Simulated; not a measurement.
# Mo/MgO/TiC: current against voltage, part 3 of 5

Wanted: I(V) for Mo/MgO/TiC. The lower electrode is Mo bcc(001), the upper one TiC rock salt(001); the barrier is MgO rock salt(001) (non-polar). In the first transport cell, after relaxation, the nearest pair of electrode and barrier is Mo–O at 2.23 Å, along the normal, at the lower face and C–Mg at 2.26 Å, along the normal, at the upper one. All share a net of side 3.005 Å, which strains the lower electrode by -4.6 %, the upper one by -1.8 % and the barrier by +0.0 %, against typed lattice constants near PBE's. The first steps treat the bulk electrodes alone.

PBE DFT, plane waves, PAW files (the session's first sound run).

So far: Set-up; Layer spacing of the electrode, 2 atoms, electrode Mo bcc(001); The strained electrode, 4 atoms, electrode TiC rock salt(001); Relaxing the interfaces.

### 4. Relaxing the interfaces (continued)

The steps of the relaxation:

| step | energy less that of the first step (eV) | largest force component (eV/Å) |
| --- | --- | --- |
| 1 | 0.0000 | 1.4443 |
| 2 | -0.1896 | 0.5842 |
| 3 | -0.2169 | 0.2112 |
| 4 | -0.2264 | 0.1187 |
| 5 | -0.2305 | 0.1140 |
| 6 | -0.2323 | 0.0559 |
| 7 | -0.2327 | 0.0179 |

The run keeps the 8 symmetry operations that it works with, so distortions that break them were not tested.

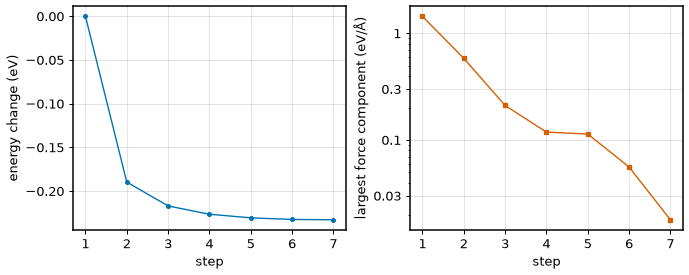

Energy and largest force along the relaxation.

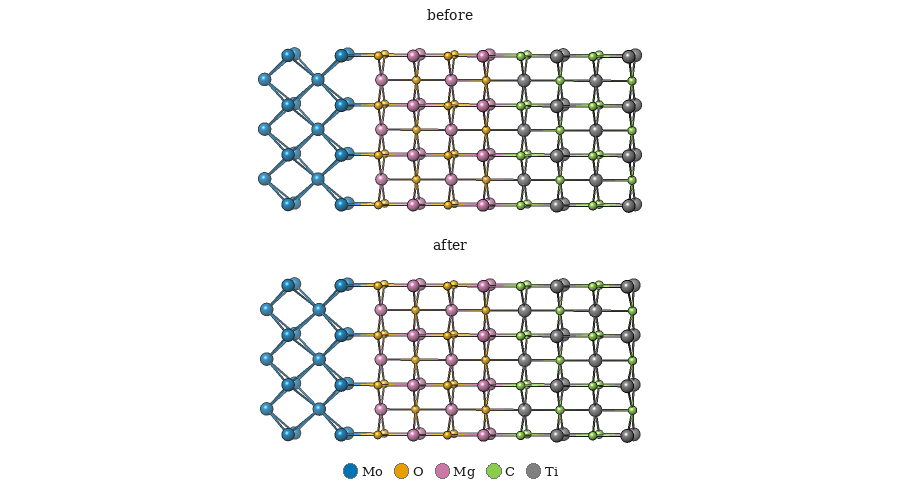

The structure before and after the relaxation, drawn at the same scale.

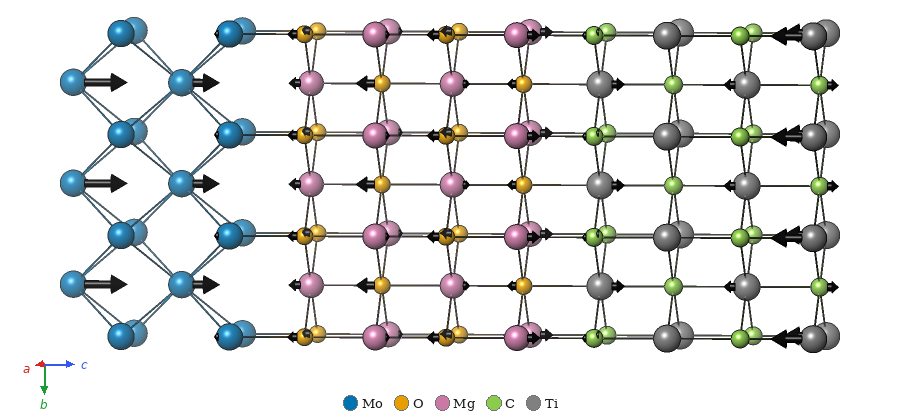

Displacements in the relaxation, exaggerated; the longest in the cell stands for 0.13 Å. 1×3×1 cells are drawn. Some periodic images of atoms are drawn too.

The atoms that moved most (Å):

| atom | dx | dy | dz | length |
| --- | --- | --- | --- | --- |
| Mo1 | 0.000 | 0.000 | 0.127 | 0.127 |
| Ti20 | 0.000 | 0.000 | -0.094 | 0.094 |
| Mo3 | 0.000 | 0.000 | 0.080 | 0.080 |
| O7 | 0.000 | 0.000 | -0.056 | 0.056 |
| Ti14 | 0.000 | 0.000 | 0.039 | 0.039 |
| Mg12 | 0.000 | 0.000 | 0.038 | 0.038 |
| O9 | 0.000 | 0.000 | -0.037 | 0.037 |
| Mg6 | 0.000 | 0.000 | -0.035 | 0.035 |

This step gave:

* free energy: -40804.7720 eV
* Fermi energy: 8.076 eV

The largest force component on a free atom ends at 0.018 eV/Å. At one or more of this run's solves the program warned of density in the dipole ramp over its bound, where dipole, forces and levels can be off.

### 5. Current under bias

This step: PBE DFT, plane waves, PAW files; current against voltage, self-consistent between two reservoirs.

System of this step: Mo/MgO/TiC. The cell holds 41 atoms: 13 Mo, 2 O, 2 Mg, 12 C and 12 Ti. Cell: a = 3.005 Å, b = 3.005 Å, c = 64.393 Å, α = 90.0°, β = 90.0°, γ = 90.0°. Regions: left electrode, 13 atoms (13 Mo); barrier, 4 atoms (2 O and 2 Mg); right electrode, 24 atoms (12 C and 12 Ti). Vacuum lies along c.

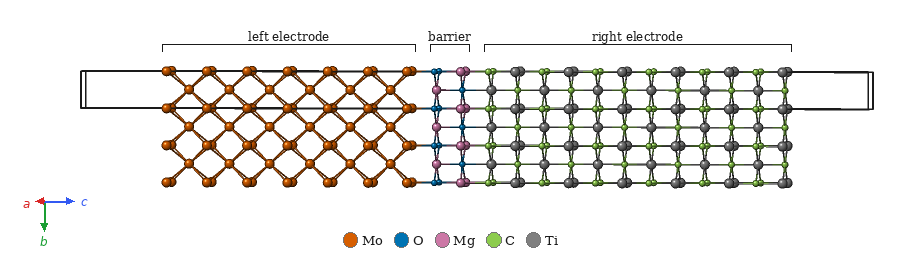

The cell of this step (molybdenum orange, oxygen blue, magnesium pink, carbon green, titanium grey). 1×3×1 cells are drawn. Some periodic images of atoms are drawn too.

Under bias the potential drop changes the barrier, so density and potential are solved anew at each voltage between two reservoirs. The leads must hold the reservoirs as well as the screening charge.

input.yaml reads:

```yaml
crystal:
  lattice:
    - [3.005, 0.0, 0.0]
    - [0.0, 3.005, 0.0]
    - [0.0, 0.0, 64.3931810312]
  atoms:
    - { symbol: Mo, position: [0.0, 0.0, 0.1087071626] }
    - { symbol: Mo, position: [0.5, 0.5, 0.1343043576] }
    - { symbol: Mo, position: [0.0, 0.0, 0.1599015526] }
    - { symbol: Mo, position: [0.5, 0.5, 0.1854987476] }
    - { symbol: Mo, position: [0.0, 0.0, 0.2110959426] }
    - { symbol: Mo, position: [0.5, 0.5, 0.2366931376] }
    - { symbol: Mo, position: [0.0, 0.0, 0.2622903326] }
    - { symbol: Mo, position: [0.5, 0.5, 0.2878875276] }
    - { symbol: Mo, position: [0.0, 0.0, 0.3134847226] }
    - { symbol: Mo, position: [0.5, 0.5, 0.3390819176] }
    - { symbol: Mo, position: [0.0, 0.0, 0.3646791127] }
    - { symbol: Mo, position: [0.5, 0.5, 0.3902763077] }
    - { symbol: Mo, position: [0.0, 0.0, 0.4140905857] }
    - { symbol: O, position: [0.0, 0.0, 0.4487683944] }
    - { symbol: Mg, position: [0.5, 0.5, 0.4486831345] }
    - { symbol: O, position: [0.5, 0.5, 0.4813775553] }
    - { symbol: Mg, position: [0.0, 0.0, 0.4823923746] }
    - { symbol: C, position: [0.0, 0.0, 0.5174762329] }
    - { symbol: Ti, position: [0.5, 0.5, 0.5182862774] }
    - { symbol: C, position: [0.5, 0.5, 0.5516914257] }
    - { symbol: Ti, position: [0.0, 0.0, 0.5516914257] }
    - { symbol: C, position: [0.0, 0.0, 0.5856515668] }
    - { symbol: Ti, position: [0.5, 0.5, 0.5856515668] }
    - { symbol: C, position: [0.5, 0.5, 0.619611708] }
    - { symbol: Ti, position: [0.0, 0.0, 0.619611708] }
    - { symbol: C, position: [0.0, 0.0, 0.6535718492] }
    - { symbol: Ti, position: [0.5, 0.5, 0.6535718492] }
    - { symbol: C, position: [0.5, 0.5, 0.6875319904] }
    - { symbol: Ti, position: [0.0, 0.0, 0.6875319904] }
    - { symbol: C, position: [0.0, 0.0, 0.7214921315] }
    - { symbol: Ti, position: [0.5, 0.5, 0.7214921315] }
    - { symbol: C, position: [0.5, 0.5, 0.7554522727] }
    - { symbol: Ti, position: [0.0, 0.0, 0.7554522727] }
    - { symbol: C, position: [0.0, 0.0, 0.7894124139] }
    - { symbol: Ti, position: [0.5, 0.5, 0.7894124139] }
    - { symbol: C, position: [0.5, 0.5, 0.8233725551] }
    - { symbol: Ti, position: [0.0, 0.0, 0.8233725551] }
    - { symbol: C, position: [0.0, 0.0, 0.8573326962] }
    - { symbol: Ti, position: [0.5, 0.5, 0.8573326962] }
    - { symbol: C, position: [0.5, 0.5, 0.8912928374] }
    - { symbol: Ti, position: [0.0, 0.0, 0.8912928374] }
kpoints:
  mp_grid: { grid: [10, 10, 1] }
scf:
  occupations: { method: fermi_dirac, width: 0.1 }
  max_iter: 150
hamiltonian:
  xc: pbe
output:
  current_voltage:
    bias: [0.15, 1.0, 1.6, -0.15, -1.0, -1.6]
    kmesh: [20, 20]
    leads: [[5, 6], [29, 31]]
    electrode_ends: [12, 17]
  write_potential: true
  write_density: true
  volumetric_format: npy
  elf: true
```

Launch:

```
$ dft run input.yaml --threads 8 --pin off --max-ram 20480MiB --backend cpu --events-out ev --progress --plain --runs-dir out
```

Numbers of over 12 decimals in the logs are rounded to 6 here.

Log:

```text
[...]
Crystal: 41 atoms, lattice volume = 581.472 Å³
Basis set: ecut = 420 eV, 11119 PW (Γ)
Bands: 244, of which v1, the nominal top of the filled ones, is band 203 counted from 1 (202 counted from 0)
Symmetry: 8 space group operations
[...]
k-points: 21 of 100
[...]
SCF iter   1: F=—  HF=-102437.847208 eV  |F-HF|=—  |Δ(HF+E_count)|=         —  Δρ=1.15e-2  dr2=1.14e2  ethr=1.77e-3  ⟨swp⟩=7.5  Hψ=23353  notcnv=0
[...]
SCF iter  10: F=-102437.471051 eV  HF=-102437.471051 eV  |F-HF|=4.44e-8  |Δ(HF+E_count)|=   1.81e-8  Δρ=2.57e-6  dr2=6.81e-8  ethr=2.46e-11  ⟨swp⟩=8.4  Hψ=15063  notcnv=0
SCF 1 converged in 10 iterations: F = -102437.471051 eV  dr2 = 6.81e-8
[...]
bias +0 V, iteration  1: dr2 9.18e-2 eV, mean Fermi level 13.5597 eV
bias +0 V, iteration  2: dr2 2.51e-3 eV, mean Fermi level 13.5643 eV
bias +0 V, iteration  3: dr2 1.01e-3 eV, mean Fermi level 13.5625 eV
bias +0 V, iteration  4: dr2 3.34e-5 eV, mean Fermi level 13.5631 eV
bias +0 V, iteration  5: dr2 3.12e-6 eV, mean Fermi level 13.5632 eV
bias +0 V, iteration  6: dr2 5.91e-7 eV, mean Fermi level 13.5632 eV
bias +0 V, iteration  7: dr2 6.87e-8 eV, mean Fermi level 13.5633 eV
bias +0.15 V, iteration  1: dr2 1.32e1 eV, mean Fermi level 13.5258 eV
bias +0.15 V, iteration  2: dr2 2.44e0 eV, mean Fermi level 13.5480 eV
bias +0.15 V, iteration  3: dr2 6.01e-3 eV, mean Fermi level 13.5653 eV
bias +0.15 V, iteration  4: dr2 2.97e-4 eV, mean Fermi level 13.5658 eV
bias +0.15 V, iteration  5: dr2 3.13e-5 eV, mean Fermi level 13.5658 eV
bias +0.15 V, iteration  6: dr2 5.08e-6 eV, mean Fermi level 13.5660 eV
bias +0.15 V, iteration  7: dr2 9.88e-7 eV, mean Fermi level 13.5659 eV
bias +0.15 V, iteration  8: dr2 9.21e-8 eV, mean Fermi level 13.5660 eV
bias +1 V, iteration  1: dr2 2.92e2 eV, mean Fermi level 13.3886 eV
bias +1 V, iteration  2: dr2 3.83e1 eV, mean Fermi level 13.5073 eV
bias +1 V, iteration  3: dr2 3.66e0 eV, mean Fermi level 13.5574 eV
bias +1 V, iteration  4: dr2 6.21e-2 eV, mean Fermi level 13.5766 eV
bias +1 V, iteration  5: dr2 3.58e-3 eV, mean Fermi level 13.5808 eV
bias +1 V, iteration  6: dr2 3.60e-4 eV, mean Fermi level 13.5814 eV
bias +1 V, iteration  7: dr2 8.99e-5 eV, mean Fermi level 13.5820 eV
bias +1 V, iteration  8: dr2 2.14e-5 eV, mean Fermi level 13.5820 eV
bias +1 V, iteration  9: dr2 3.29e-6 eV, mean Fermi level 13.5820 eV
bias +1 V, iteration 10: dr2 5.09e-7 eV, mean Fermi level 13.5820 eV
bias +1 V, iteration 11: dr2 1.31e-7 eV, mean Fermi level 13.5820 eV
bias +1 V, iteration 12: dr2 1.49e-8 eV, mean Fermi level 13.5820 eV
bias +1.6 V, iteration  1: dr2 2.35e-4 eV, mean Fermi level 13.5934 eV
bias +1.6 V, iteration  2: dr2 1.77e-4 eV, mean Fermi level 13.5932 eV
bias +1.6 V, iteration  3: dr2 1.34e-4 eV, mean Fermi level 13.5932 eV
bias +1.6 V, iteration  4: dr2 3.68e-5 eV, mean Fermi level 13.5931 eV
bias +1.6 V, iteration  5: dr2 2.86e-6 eV, mean Fermi level 13.5930 eV
bias +1.6 V, iteration  6: dr2 8.32e-7 eV, mean Fermi level 13.5930 eV
bias +1.6 V, iteration  7: dr2 1.24e-7 eV, mean Fermi level 13.5930 eV
bias +1.6 V, iteration  8: dr2 3.33e-8 eV, mean Fermi level 13.5930 eV
bias -0.15 V, iteration  1: dr2 2.15e-3 eV, mean Fermi level 13.5592 eV
bias -0.15 V, iteration  2: dr2 3.76e-4 eV, mean Fermi level 13.5593 eV
bias -0.15 V, iteration  3: dr2 3.31e-4 eV, mean Fermi level 13.5598 eV
bias -0.15 V, iteration  4: dr2 1.63e-4 eV, mean Fermi level 13.5600 eV
bias -0.15 V, iteration  5: dr2 2.27e-7 eV, mean Fermi level 13.5603 eV
[...]
bias -1 V, iteration 11: dr2 1.07e-7 eV, mean Fermi level 13.5437 eV
bias -1 V, iteration 12: dr2 7.35e-9 eV, mean Fermi level 13.5437 eV
bias -1.6 V, iteration  1: dr2 1.50e-2 eV, mean Fermi level 13.5326 eV
bias -1.6 V, iteration  2: dr2 8.25e-3 eV, mean Fermi level 13.5330 eV
bias -1.6 V, iteration  3: dr2 1.88e-3 eV, mean Fermi level 13.5330 eV
bias -1.6 V, iteration  4: dr2 5.47e-4 eV, mean Fermi level 13.5333 eV
bias -1.6 V, iteration  5: dr2 5.34e-5 eV, mean Fermi level 13.5333 eV
bias -1.6 V, iteration  6: dr2 1.26e-5 eV, mean Fermi level 13.5333 eV
bias -1.6 V, iteration  7: dr2 3.10e-6 eV, mean Fermi level 13.5333 eV
bias -1.6 V, iteration  8: dr2 8.01e-7 eV, mean Fermi level 13.5333 eV
bias -1.6 V, iteration  9: dr2 1.14e-7 eV, mean Fermi level 13.5333 eV
bias -1.6 V, iteration 10: dr2 1.95e-8 eV, mean Fermi level 13.5333 eV
transmission: 266 of 2508 steps passed
transmission: 516 of 2508 steps passed
[...]
transmission: 2574 of 2574 steps passed
WARN: The output density's exchange-correlation potential varies sharply where the density is thin. Do not read a vacuum level from v_tot or v_xc, or from such a field of the output density. On a cell that repeats whose density bears no net charge and no dipole along the vacuum's axis use v_es (v_loc + v_h of the components); under efield.dipole_correction with no amplitude use v_es + v_field, which holds any externa [...]
SCF converged after 10 iterations
Free energy (F): -102437.471051 eV
[...]
Internal energy: -102436.975197 eV  (E = F + TS)
E sigma→0 (E₀):  -102437.223124 eV
Entropy (-TS):   -0.495854 eV (-12.094 meV/atom)
Fermi energy:    13.559861 eV
[...]
--- Band table (eV; the first three rows and the last of 21) ---
  k-point 0: bands = [... 199 lower, 13.5776, 13.5777, 13.5992, 13.6490, 13.6490, 13.6526, 13.6655, 13.6655, ... 37 higher]
  k-point 1: bands = [... 199 lower, 13.4731, 13.5226, 13.5698, 13.7135, 13.7285, 13.7326, 13.8206, 13.8762, ... 37 higher]
  k-point 2: bands = [... 199 lower, 12.9948, 13.0303, 13.5506, 13.6139, 13.6802, 13.7301, 13.8216, 13.9604, ... 37 higher]
  k-point 20: bands = [... 199 lower, 13.7229, 13.7229, 14.2062, 14.2062, 14.3182, 14.3182, 14.7547, 14.7547, ... 37 higher]
--- Current–voltage curve ---
  leads      : [5, 6] from 7.00 to 25.13 and [29, 31] from 35.53 to 57.39 Å, reservoirs outside 18.54 and 43.48
  electrodes : end at 26.66 and 33.32 Å
  density    : 415 bands, filled at a thermal energy of 1.000e-1 eV; current at 300 K
  bias (V)   current (A)   every other point   every other energy   edges, levels   drop (V)   electrons moved   misfit (meV)   iterations
        +0      0.0000e0            0.0000e0             0.0000e0        0.0000e0     +0.000            0.00e0           33.0   7
     +0.15     6.9571e-9           5.9980e-9            6.9573e-9       1.0695e-9     +0.148           2.09e-3           32.7   8
        +1     9.6798e-8           7.8058e-8            9.6780e-8      2.0765e-10     +0.991           1.41e-2           30.5   12
      +1.6     2.6238e-7           1.9724e-7            2.6716e-7       4.6873e-8     +1.585           2.26e-2           29.2   8
     -0.15    -8.2636e-9          -1.0306e-8           -8.2621e-9      2.7212e-12     -0.148          -2.09e-3           32.8   8
        -1    -1.4812e-7          -1.4242e-7           -1.4824e-7      1.3110e-10     -0.989          -1.37e-2           32.1   12
      -1.6    -5.3696e-7          -5.0996e-7           -5.3699e-7      5.0212e-11     -1.579          -2.14e-2           30.5   10
  At 0 V the conductance is 5.3514e-8 S, 5.9262e11 S/m².
```

The job ended after 39 min (8 threads of Arm Neoverse V2, shared host; peak memory 12 GiB; 4.7 h of CPU time).

Reading the cycles: dr2 is the Hartree energy of the density residual (eV), the measure of convergence; HF is the Harris–Foulkes estimate of the energy, which meets the free energy F at convergence.

This step gave:

```yaml
free_energy: -102437.4711 eV
fermi_energy: 13.56 eV
conductance_at_zero_bias: 5.93e11 S/m²
```

Checks by voltage:

| bias (V) | current density (ampere/m²) | current on every other mesh point (ampere) | drop across the junction (V) | electrons moved | electrons in bound states | misfit, lower lead (eV) | misfit, upper lead (eV) | iterations |
| --- | --- | --- | --- | --- | --- | --- | --- | --- |
| -1.6 | -5.95e12 | -5.10e-7 | -1.579 | -0.02143 | 5.58e-4 | 0.01486 | 0.03053 | 10 |
| -1 | -1.64e12 | -1.42e-7 | -0.9891 | -0.01374 | 3.06e-4 | 0.01778 | 0.03209 | 12 |
| -0.15 | -9.15e10 | -1.03e-8 | -0.1483 | -0.002089 | 4.28e-5 | 0.02257 | 0.03283 | 8 |
| 0 | 0 | 0 | 0 | 0 | 0 | 0.0234 | 0.03296 | 7 |
| 0.15 | 7.70e10 | 6.00e-9 | 0.1484 | 0.002093 | 4.22e-5 | 0.02357 | 0.0327 | 8 |
| 1 | 1.07e12 | 7.81e-8 | 0.9909 | 0.01412 | 2.87e-4 | 0.02432 | 0.03046 | 12 |
| 1.6 | 2.91e12 | 1.97e-7 | 1.585 | 0.02264 | 4.73e-4 | 0.02466 | 0.02921 | 8 |

Cell area 9.030 Å^2. The current through one cell by bias:

| bias (V) | current through one cell (μA) |
| --- | --- |
| -1.60 | -0.537 |
| -1.00 | -0.148 |
| -0.15 | -0.00826 |
| 0.00 | 0 |
| 0.15 | 0.00696 |
| 1.00 | 0.0968 |
| 1.60 | 0.262 |

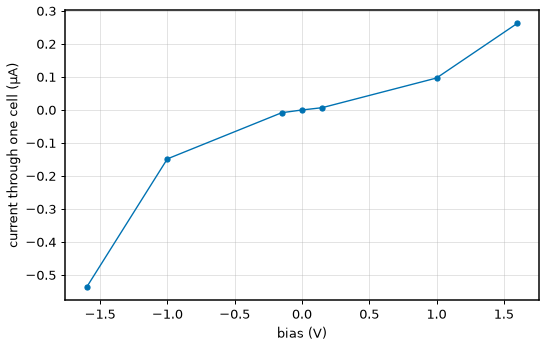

Current through one cell, plotted against bias.

Bias 0 V. Transmission and channels, zone mean against energy, zero at the mean Fermi level:

| energy (eV) | transmission | channels, left | channels, right |
| --- | --- | --- | --- |
| -0.259 | 3.1e-4 | 1.59 | 0.37 |
| -0.233 | 3.4e-4 | 1.64 | 0.39 |
| -0.207 | 3.0e-4 | 1.64 | 0.34 |
| -0.181 | 3.0e-4 | 1.74 | 0.3 |
| -0.155 | 3.2e-4 | 1.61 | 0.29 |
| -0.129 | 3.7e-4 | 1.59 | 0.3 |
| -0.103 | 4.8e-4 | 1.57 | 0.335 |
| -0.078 | 5.4e-4 | 1.59 | 0.34 |
| -0.052 | 5.8e-4 | 1.59 | 0.33 |
| -0.026 | 7.0e-4 | 1.68 | 0.35 |
| 0.000 | 7.2e-4 | 1.71 | 0.36 |
| 0.026 | 7.3e-4 | 1.71 | 0.39 |
| 0.052 | 7.4e-4 | 1.77 | 0.39 |
| 0.078 | 7.4e-4 | 1.74 | 0.41 |
| 0.103 | 7.3e-4 | 1.75 | 0.4 |
| 0.129 | 7.0e-4 | 1.75 | 0.415 |
| 0.155 | 6.0e-4 | 1.73 | 0.395 |
| 0.181 | 6.7e-4 | 1.85 | 0.415 |
| 0.207 | 7.2e-4 | 1.90 | 0.435 |
| 0.233 | 7.4e-4 | 1.86 | 0.435 |
| 0.259 | 7.4e-4 | 2.02 | 0.435 |

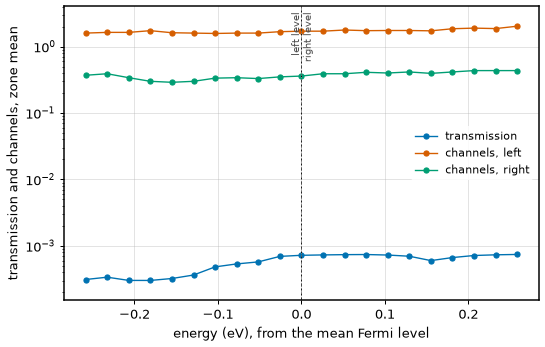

Transmission and channels, zone mean, plotted against energy.

Bias 1.6 V. The transmission and channels, zone mean by energy, zero at the mean Fermi level:

| energy (eV) | transmission | channels, left | channels, right |
| --- | --- | --- | --- |
| -1.008 | 5.6e-4 | 2.26 | 0.36 |
| -0.905 | 6.0e-4 | 2.44 | 0.335 |
| -0.801 | 9.5e-4 | 2.63 | 0.36 |
| -0.776 | 0.00159 | 2.72 | 0.4 |
| -0.698 | 0.00172 | 2.66 | 0.41 |
| -0.595 | 0.00145 | 2.40 | 0.455 |
| -0.491 | 0.00139 | 2.11 | 0.435 |
| -0.388 | 0.00150 | 2.00 | 0.485 |
| -0.310 | 0.00174 | 1.85 | 0.535 |
| -0.207 | 0.00130 | 1.67 | 0.583 |
| -0.103 | 0.00115 | 1.59 | 0.583 |
| 0.000 | 0.00123 | 1.58 | 0.677 |
| 0.103 | 0.00143 | 1.65 | 0.807 |
| 0.207 | 0.00408 | 1.59 | 0.797 |
| 0.284 | 0.00696 | 1.61 | 0.787 |
| 0.310 | 0.00198 | 1.61 | 0.807 |
| 0.388 | 0.00200 | 1.59 | 0.877 |
| 0.491 | 0.00181 | 1.64 | 0.907 |
| 0.595 | 0.00292 | 1.68 | 0.927 |
| 0.672 | 0.0186 | 1.59 | 0.988 |
| 0.698 | 0.00399 | 1.57 | 1.03 |
| 0.801 | 0.00225 | 1.71 | 1.09 |
| 0.905 | 0.00242 | 1.75 | 1.11 |
| 1.008 | 0.00274 | 1.90 | 1.19 |

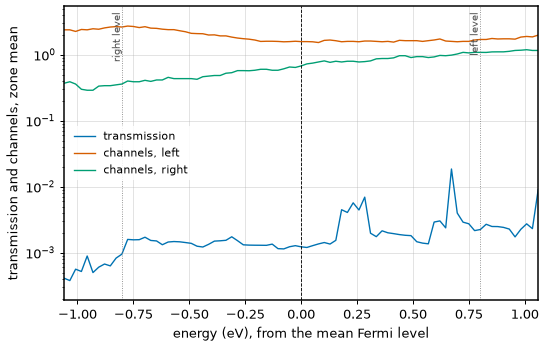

Transmission and channels, zone mean, plotted against energy.

Bias -1.6 V. The transmission and channels, zone mean by energy, zero at the mean Fermi level:

| energy (eV) | transmission | channels, left | channels, right |
| --- | --- | --- | --- |
| -1.008 | 0.00618 | 1.64 | 1.55 |
| -0.801 | 0.00475 | 1.70 | 1.38 |
| -0.698 | 0.00678 | 1.75 | 1.29 |
| -0.595 | 0.00586 | 1.90 | 1.14 |
| -0.388 | 0.00798 | 2.06 | 1.04 |
| -0.362 | 0.00822 | 2.06 | 1.02 |
| -0.207 | 0.00333 | 2.25 | 0.87 |
| 0.000 | 0.00238 | 2.37 | 0.73 |
| 0.129 | 0.00245 | 2.44 | 0.61 |
| 0.207 | 0.00291 | 2.27 | 0.57 |
| 0.388 | 0.00347 | 1.97 | 0.38 |
| 0.595 | 0.00378 | 1.59 | 0.3 |
| 0.801 | 0.00505 | 1.58 | 0.4 |
| 0.853 | 0.00511 | 1.51 | 0.39 |
| 0.957 | 0.00420 | 1.63 | 0.415 |
| 1.008 | 0.00510 | 1.54 | 0.435 |

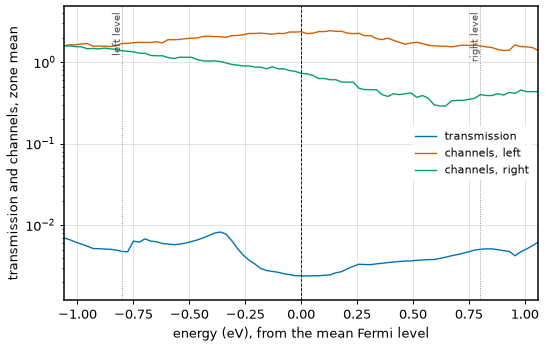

Transmission and channels, zone mean against energy.

(Part 3 of 5 ends here.)

[Logs are printed without paths, hosts, clocks, repeated set-up lines and the standing remarks that a program may print on its own settings, such as how far it seeks lower states.]

[Hosts, paths, dates, database ids (printed as entryN), source tags and the programs' standing remarks are cut or masked in the printed files.]
